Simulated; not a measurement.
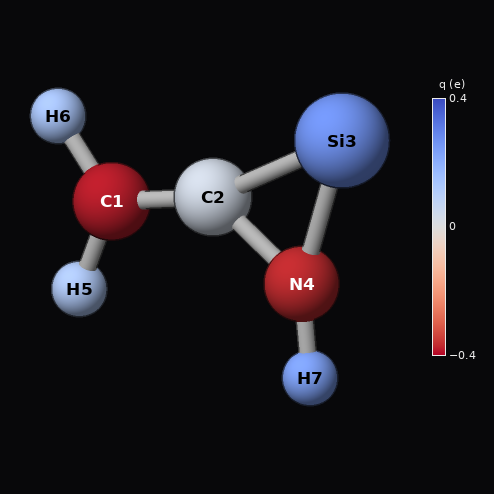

Atoms are coloured by their Mulliken charges. The computed structure is the end point of a PBE0-D4/def2-TZVP optimisation. No frequency run is at hand to confirm it as a minimum. Properties computed with RKS PBE0-D4/def2-TZVP.

**Which atom carries the highest charge (most positive or least negative)?**

Si3 (0.26 e).

**And the lowest?**

C1 (−0.38 e).

List the Mulliken charges.

```json
{"atom": "C1", "value (e)": "−0.38"}
{"atom": "C2", "value (e)": "0.03"}
{"atom": "Si3", "value (e)": "0.26"}
{"atom": "N4", "value (e)": "−0.37"}
{"atom": "H5", "value (e)": "0.11"}
{"atom": "H6", "value (e)": "0.13"}
{"atom": "H7", "value (e)": "0.22"}
```

Mulliken values depend strongly on the basis set and can even reverse the polarity of a bond.

The PBE0-D4/def2-TZVP run behind this (7 atoms in its input) took 22 s of wall time on 2 threads of Arm Neoverse V1. The host was shared, and the program was a development build.
